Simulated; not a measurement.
# Scatterers in a linear Tc chain, part 2 of 7

Wanted: T(E), conductance and thermopower of the chain with each of a few defects.

DFT PBEsol, plane waves, PAW; relaxation of a chain's period (the session's first sound run).

So far. Step 2 (The relaxed wire): The cell's length comes to 2.146 Å with no moment. That is -22 % against the start, more than a small adjustment.

**3. The wire at its relaxed period**

This step: DFT PBEsol, plane waves, PAW; channels and complex bands of a perfect chain.

At the relaxed period the Bloch states of the perfect chain are found at each energy: those that move forward count the open channels, and those that decay describe how a disturbance dies away inside the wire itself. An energy step of 0.035 eV is under the 0.039 eV that the program asks for its thermal average at 300 K.

Input file input.yaml:

```yaml
crystal:
  lattice:
    - [7.5, 0.0, 0.0]
    - [0.0, 7.5, 0.0]
    - [0.0, 0.0, 2.1458741383]
  atoms:
    - { symbol: Tc, position: [0.5, 0.5, 0.0] }
kpoints:
  mp_grid: { grid: [1, 1, 38] }
scf:
  occupations: { method: fermi_dirac, width: 0.05 }
hamiltonian:
  xc: pbesol
output:
  transmission:
    e_range: [-2, 2]
    de: 0.035
    kmesh: [1, 1]
    reduced_basis: true
    leads: [[0, 0]]
```

Launch:

```bash
> dft run input.yaml --threads 4 --pin off --max-ram 8192MiB --backend cpu --events-out ev --progress --plain --runs-dir out
```

Numbers of over 12 decimals in the logs are rounded to 6 here.

The log of the run:

```text
[...]
Crystal: 1 atoms, lattice volume = 120.705 Å³
Basis set: ecut = 500 eV, 3055 PW (Γ)
Bands: 12, of which v1, the nominal top of the filled ones, is band 8 counted from 1 (7 counted from 0)
Symmetry: 16 space group operations
[...]
k-points: 20 of 38
[...]
SCF iter   1: F=—  HF=-5333.918918 eV  |F-HF|=—  |Δ(HF+E_count)|=         —  Δρ=3.39e-2  dr2=3.08e0  ethr=3.10e-3  ⟨swp⟩=6.4  Hψ=1503  notcnv=0
[...]
SCF iter   7: F=-5332.939519 eV  HF=-5332.939519 eV  |F-HF|=2.08e-8  |Δ(HF+E_count)|=   3.55e-7  Δρ=5.50e-6  dr2=2.15e-8  ethr=6.67e-10  ⟨swp⟩=1.5  Hψ=780  notcnv=0
SCF 1 converged in 7 iterations: F = -5332.939519 eV  dr2 = 2.15e-8
[...]
transmission: 3 of 18 steps passed
transmission: 6 of 18 steps passed
[...]
transmission: 18 of 18 steps passed
SCF converged after 7 iterations
Free energy (F): -5332.939519 eV
[...]
Internal energy: -5332.923409 eV  (E = F + TS)
E sigma→0 (E₀):  -5332.931464 eV
Entropy (-TS):   -0.016110 eV (-16.110 meV/atom)
Fermi energy:    -1.583228 eV
[...]
--- Band table (eV; the first three rows and the last of 20) ---
  k-point 0: bands = [... 4 lower, -7.1425, -3.1406, -3.0305, -3.0185, 0.8990, 0.8990, 2.5953, 2.5953]
  k-point 1: bands = [... 4 lower, -7.0679, -3.1186, -3.0178, -3.0059, 0.8421, 0.8421, 2.5848, 2.5848]
  k-point 2: bands = [... 4 lower, -6.8466, -3.0522, -2.9799, -2.9682, 0.6645, 0.6645, 2.5728, 2.5728]
  k-point 19: bands = [... 4 lower, -5.9581, -5.9581, -0.7453, -0.7442, 1.2914, 5.1731, 9.1032, 9.1032]
--- Transmission ---
  basis      : 593 plane waves across, 3 finite elements along
  points     : 1, standing for a mesh of 1 x 1
  filling    : by the input's occupations and mesh, since the crystals that have channels conduct as metals do. If one of these is a semiconductor, that mesh has misplaced its level
  energies   : 115 from -2.000000 to 1.990000 eV about the Fermi level, 0.035000 eV apart; the leads are filled to 0.000000 eV, and channels, transmission and decay are at -0.005000 eV
  crystal 0  : Tc1, at the sites [0, 0], period 2.1459 Å: whole cells are its period
    offset         : up to 0.0000 Å between an atom of the period and one for which it stands
    filled         : 5.0 meV under the level at which it is neutral
    channels       : 6.000000e0 a spin
    conductance    : 8.2646e14 S/m² at 300 K; may be off by some 0.0 % by where its bands' edges are placed, 0.0 % from the distance to neutral
```

It took 3.3 s on 4 threads of AMD EPYC 9R45, shared host; peak memory 0.53 GiB; 11 s of CPU time.

Numbers from this step:

```
energy at zero smearing                                  : -5332.9315 eV
channels at the energy nearest the Fermi level, one spin : 6
conductance of the lead as this run defines it           : 6.000 G₀
band gap                                                 : 0 eV
```

Table of open channels of the lead, one spin by energy, zero at the Fermi level:

```
energy (eV)  open channels of the lead, one spin
     -2.000                                    3
     -1.510                                    4
     -0.985                                    6
     -0.495                                    6
     -0.005                                    6
      0.485                                    6
      1.010                                    4
      1.500                                    4
```

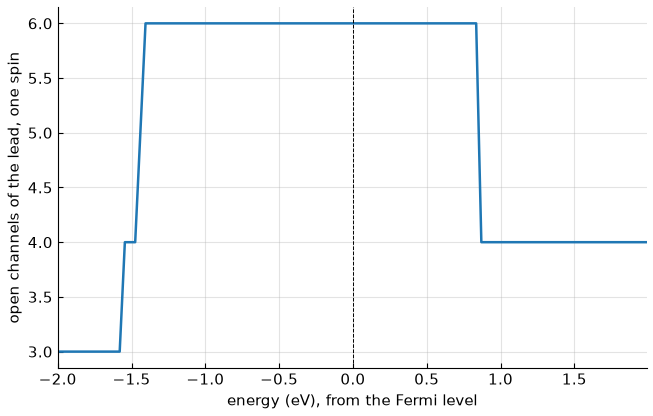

Open channels of the lead, one spin, plotted against energy.

The slowest values at each energy, most degenerate partners merged, listed up to 1.5 1/Å. The Im kz of the slowest decaying states by energy, zero at the Fermi level:

```
energy (eV)  decay 1 (Å⁻¹)  decay 2 (Å⁻¹)  decay 3 (Å⁻¹)  decay 4 (Å⁻¹)
     -2.000          0.348          0.497          0.504           1.23
     -1.510          0.171          0.187           1.18           1.28
     -0.985           1.12           1.23           1.36              -
     -0.495           1.06           1.17           1.31           1.48
     -0.005          0.995           1.12           1.26           1.44
      0.485          0.926           1.06           1.21           1.39
      1.010          0.223          0.223          0.846          0.987
      1.500          0.416          0.416          0.762          0.918
```

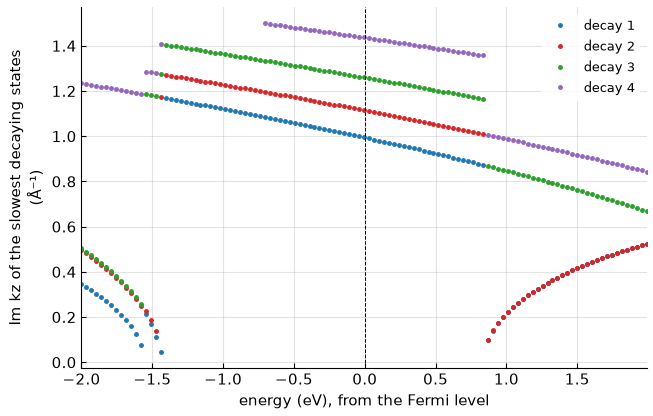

Im kz of the slowest decaying states against energy.

By hand: the program gives 8.2646 × 10^14 S/m² over the cell's cross-section of 56.25 Å² = 5.625 × 10^-19 m², so one cell conducts 4.649 × 10^-4 S. Divided by G0 = 2e²/h = 7.748 × 10^-5 S this is 6.00 G0, a resistance of 2.15 kΩ.

At the computed energy nearest the Fermi level there are 6 channels a spin, and the thermal average gives 6.00 G₀.

**4. Relaxation of the scattering region, spin none, defect CC set into the chain**

This step: DFT PBEsol, plane waves, PAW; relaxation of a junction in a chain, ends held.

System of this step: linear Tc chain, CC set into the chain. The cell holds 14 atoms: 12 Tc and 2 C. Cell: a = 7.500 Å, b = 7.500 Å, c = 28.523 Å, α = 90.0°, β = 90.0°, γ = 90.0°. Regions: held atoms, 7 atoms (7 Tc); free atoms, 7 atoms (5 Tc and 2 C). Vacuum lies along a and b. The structure's axis is c.

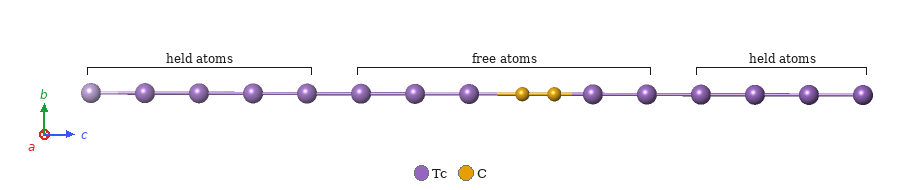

The cell of this step (technetium purple, carbon orange). Some periodic images of atoms are drawn too.

7 atoms at the defect are free to relax, while 7 stay where the perfect chain has them, so that the ends still repeat as a lead.

Input file input.yaml:

```yaml
crystal:
  lattice:
    - [7.5, 0.0, 0.0]
    - [0.0, 7.5, 0.0]
    - [0.0, 0.0, 28.5232896595]
  atoms:
    - { symbol: Tc, position: [0.5, 0.5, 0.0] }
    - { symbol: Tc, position: [0.5, 0.5, 0.075232351] }
    - { symbol: Tc, position: [0.5, 0.5, 0.150464702] }
    - { symbol: Tc, position: [0.5, 0.5, 0.225697053] }
    - { symbol: Tc, position: [0.5, 0.5, 0.300929404] }
    - { symbol: Tc, position: [0.5, 0.5, 0.376161755] }
    - { symbol: Tc, position: [0.5, 0.5, 0.451394106] }
    - { symbol: Tc, position: [0.5, 0.5, 0.623838245] }
    - { symbol: Tc, position: [0.5, 0.5, 0.699070596] }
    - { symbol: Tc, position: [0.5, 0.5, 0.774302947] }
    - { symbol: Tc, position: [0.5, 0.5, 0.849535298] }
    - { symbol: Tc, position: [0.5, 0.5, 0.924767649] }
    - { symbol: C, position: [0.5, 0.5, 0.525666745] }
    - { symbol: C, position: [0.5, 0.5, 0.570191763] }
kpoints:
  mp_grid: { grid: [1, 1, 3] }
scf:
  occupations: { method: fermi_dirac, width: 0.05 }
hamiltonian:
  xc: pbesol
relax:
  constraints: [{ sites: [0, 1, 2, 3, 9, 10, 11] }]
  f_tol: 0.03
  max_steps: 40
```

The log of the run:

```text
[...]
Crystal: 14 atoms, lattice volume = 1604.435 Å³
Basis set: ecut = 500 eV, 40865 PW (Γ), exchange–correlation on 120×120×432 points (8 copies of the dense FFT grid, shifted against one another)
Bands: 113, of which v1, the nominal top of the filled ones, is band 94 counted from 1 (93 counted from 0)
Symmetry: 8 space group operations
[...]
k-points: 2 of 3 (time reversal used)
[...]
SCF iter   1: F=—  HF=-64497.121819 eV  |F-HF|=—  |Δ(HF+E_count)|=         —  Δρ=4.29e-2  dr2=7.09e1  ethr=3.10e-3  ⟨swp⟩=7.0  Hψ=911  notcnv=0
[...]
SCF iter  12: F=-64481.876098 eV  HF=-64481.876109 eV  |F-HF|=1.13e-5  |Δ(HF+E_count)|=   2.81e-6  Δρ=1.50e-5  dr2=1.30e-5  ethr=1.20e-8  ⟨swp⟩=5.0  Hψ=778  notcnv=0
SCF 1 converged in 12 iterations: F = -64481.876098 eV  dr2 = 1.30e-5
[...]
relax step   1: F+E_penalty+E_count = -64481.87609766 eV  Δ(F+E_penalty+E_count) = +0.000e0 eV  max|allowed force component| = 1.763e1 eV/Å  Δτ_max = 0.0000 Å  (12 SCF iters, dr2 threshold 2.25e-5 eV, accepted)
[...]
SCF iter   1: F=—  HF=-64484.680833 eV  |F-HF|=—  |Δ(HF+E_count)|=         —  Δρ=1.32e-2  dr2=9.03e0  ethr=3.10e-3  ⟨swp⟩=6.0  Hψ=581  notcnv=0
[...]
SCF iter   9: F=-64484.283555 eV  HF=-64484.283572 eV  |F-HF|=1.77e-5  |Δ(HF+E_count)|=   4.89e-6  Δρ=2.59e-5  dr2=2.84e-5  ethr=5.32e-8  ⟨swp⟩=3.0  Hψ=721  notcnv=0
SCF 2 converged in 9 iterations: F = -64484.283555 eV  dr2 = 2.84e-5
relax step   2: F+E_penalty+E_count = -64484.28355455 eV  Δ(F+E_penalty+E_count) = -2.407e0 eV  max|allowed force component| = 8.330e0 eV/Å  Δτ_max = 0.1928 Å  (9 SCF iters, dr2 threshold 1.00e-4 eV, accepted)
SCF iter   1: F=—  HF=-64485.827691 eV  |F-HF|=—  |Δ(HF+E_count)|=         —  Δρ=1.10e-2  dr2=8.45e0  ethr=3.10e-3  ⟨swp⟩=4.0  Hψ=530  notcnv=0
[...]
SCF iter   9: F=-64485.347114 eV  HF=-64485.347153 eV  |F-HF|=3.96e-5  |Δ(HF+E_count)|=   7.30e-6  Δρ=2.72e-5  dr2=4.35e-5  ethr=5.32e-8  ⟨swp⟩=3.5  Hψ=772  notcnv=0
SCF 3 converged in 9 iterations: F = -64485.347114 eV  dr2 = 4.35e-5
[...]
relax step   3: F+E_penalty+E_count = -64485.34711380 eV  Δ(F+E_penalty+E_count) = -1.064e0 eV  max|allowed force component| = 2.422e0 eV/Å  Δτ_max = 0.1175 Å  (9 SCF iters, dr2 threshold 1.00e-4 eV, accepted)
[...]
relax step   4: F+E_penalty+E_count = -64485.31156054 eV  Δ(F+E_penalty+E_count) = +3.555e-2 eV  max|allowed force component| = 3.908e0 eV/Å  Δτ_max = 0.1089 Å  (8 SCF iters, dr2 threshold 1.00e-4 eV, rejected (line search))
[...]
relax step   5: F+E_penalty+E_count = -64485.42537522 eV  Δ(F+E_penalty+E_count) = -7.826e-2 eV  max|allowed force component| = 4.707e-1 eV/Å  Δτ_max = 0.0545 Å  (11 SCF iters, accepted)
[...]
relax step   6: F+E_penalty+E_count = -64485.42728239 eV  Δ(F+E_penalty+E_count) = -1.907e-3 eV  max|allowed force component| = 3.544e-2 eV/Å  Δτ_max = 0.0077 Å  (7 SCF iters, dr2 threshold 1.38e-5 eV, accepted)
SCF iter   1: F=—  HF=-64485.425713 eV  |F-HF|=—  |Δ(HF+E_count)|=         —  Δρ=1.46e-4  dr2=1.27e-3  ethr=9.11e-6  ⟨swp⟩=1.0  Hψ=276  notcnv=0
[...]
SCF iter   7: F=-64485.427327 eV  HF=-64485.427327 eV  |F-HF|=2.31e-8  |Δ(HF+E_count)|=   1.86e-8  Δρ=8.09e-7  dr2=2.98e-8  ethr=5.32e-11  ⟨swp⟩=4.5  Hψ=710  notcnv=0
SCF 7 converged in 7 iterations: F = -64485.427327 eV  dr2 = 2.98e-8
relax step   7: F+E_penalty+E_count = -64485.42732727 eV  Δ(F+E_penalty+E_count) = -4.489e-5 eV  max|allowed force component| = 5.106e-3 eV/Å  Δτ_max = 0.0023 Å  (7 SCF iters, accepted)
SCF converged after 7 iterations
Free energy (F): -64485.427327 eV
[...]
Internal energy: -64485.140556 eV  (E = F + TS)
E sigma→0 (E₀):  -64485.283942 eV
Entropy (-TS):   -0.286771 eV (-20.484 meV/atom)
Fermi energy:    -1.690760 eV
[...]
--- Forces (eV/Å), atoms counted from 1 ---
  atom   1  Tc     0.00000000     0.00000000     0.85915870
  atom   2  Tc    -0.00000000     0.00000000    -0.65266092
  atom   3  Tc    -0.00000000     0.00000000    -0.26846755
  atom   4  Tc     0.00000000     0.00000000    -0.21851398
  atom   5  Tc     0.00000000     0.00000000    -0.00071803
  atom   6  Tc    -0.00000000     0.00000000    -0.00141524
  atom   7  Tc    -0.00000000     0.00000000     0.00257802
  atom   8  Tc     0.00000000     0.00000000    -0.00131842
  atom   9  Tc     0.00000000     0.00000000     0.00510608
  atom  10  Tc     0.00000000     0.00000000     1.25282172
  atom  11  Tc     0.00000000     0.00000000    -0.10347131
  atom  12  Tc    -0.00000000     0.00000000    -0.87198070
  atom  13  C      0.00000000     0.00000000    -0.00188728
  atom  14  C      0.00000000     0.00000000     0.00072419
  max |Σ_I F_I| component: 4.47e-5 eV/Å
--- Relaxed structure (7 steps of the walk, 6 accepted, 0 SCFs on fresh bases) ---
  F+E_penalty+E_count = -64485.42732727 eV   max|allowed force component| = 5.106e-3 eV/Å
  atoms:
    - { symbol: Tc, position: [0.5, 0.5, 0.0] }
    - { symbol: Tc, position: [0.5, 0.5, 0.075232] }
    - { symbol: Tc, position: [0.5, 0.5, 0.150465] }
    - { symbol: Tc, position: [0.5, 0.5, 0.225697053] }
    - { symbol: Tc, position: [0.5, 0.5, 0.297258] }
    - { symbol: Tc, position: [0.5, 0.5, 0.377650] }
    - { symbol: Tc, position: [0.5, 0.5, 0.446069] }
    - { symbol: Tc, position: [0.5, 0.5, 0.627850] }
    - { symbol: Tc, position: [0.5, 0.5, 0.696657] }
    - { symbol: Tc, position: [0.5, 0.5, 0.774302947] }
    - { symbol: Tc, position: [0.5, 0.5, 0.849535298] }
    - { symbol: Tc, position: [0.5, 0.5, 0.924767649] }
    - { symbol: C, position: [0.5, 0.5, 0.515127] }
    - { symbol: C, position: [0.5, 0.5, 0.558953] }
```

Run time: 25 s. Hardware: 4 threads; peak memory 2.4 GiB.

The steps of the relaxation:

```
step  energy less that of the first step (eV)  largest force component (eV/Å)
   1                                   0.0000                         17.6314
   2                                  -2.4075                          8.3299
   3                                  -3.4710                          2.4222
   4                                  -3.4355                          3.9078
   5                                  -3.5493                          0.4707
   6                                  -3.5512                          0.0354
   7                                  -3.5512                          0.0051
```

Relaxation step 4 was tried and not accepted.

Forces are held to the 8 operations that the run works with; a distortion that breaks them can't arise in this run.

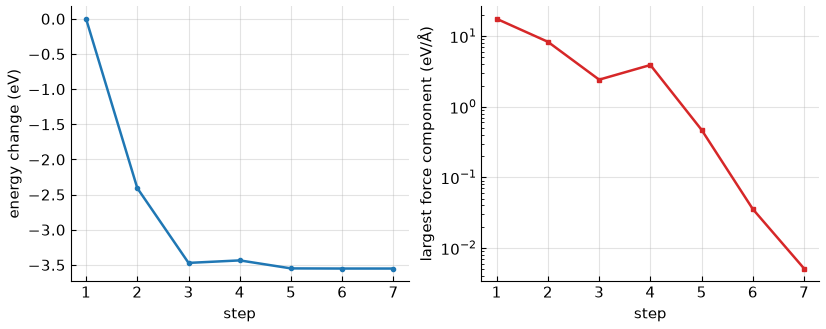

Energy and largest force along the relaxation.

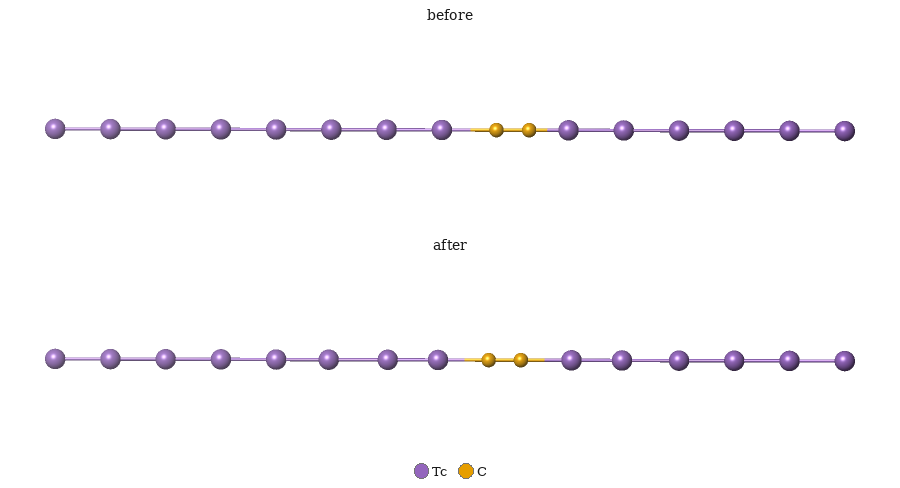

Before and after, at one scale.

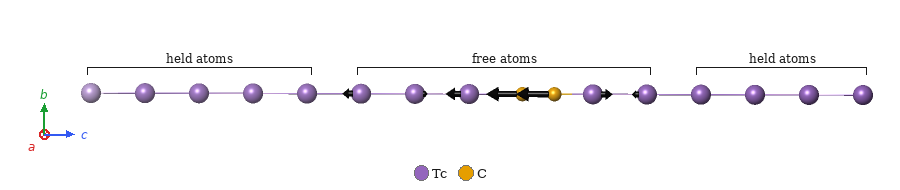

Displacements in the relaxation, exaggerated; the longest in the cell stands for 0.32 Å. Some periodic images of atoms are drawn too.

The atoms that moved most (Å):

```
atom     dx     dy      dz  length
 C14  0.000  0.000  -0.321   0.321
 C13  0.000  0.000  -0.301   0.301
 Tc7  0.000  0.000  -0.152   0.152
 Tc8  0.000  0.000   0.114   0.114
 Tc5  0.000  0.000  -0.105   0.105
 Tc9  0.000  0.000  -0.069   0.069
 Tc6  0.000  0.000   0.042   0.042
```

This step gave:

| Quantity | Value |
| --- | --- |
| energy at zero smearing | -64485.2839 eV |

The largest force component on a free atom ends at 0.005 eV/Å, under the limit of 0.03. The first C ends nearest to C at 1.25 Å and Tc at 1.97 Å.

(Continued in part 3 of 7.)

[Logs are printed without paths, hosts, clocks, repeated set-up lines and the standing remarks that a program may print on its own settings, such as how far it seeks lower states.]

[Hosts, paths, dates, database ids (printed as entryN), source tags and the programs' standing remarks are cut or masked in the printed files.]
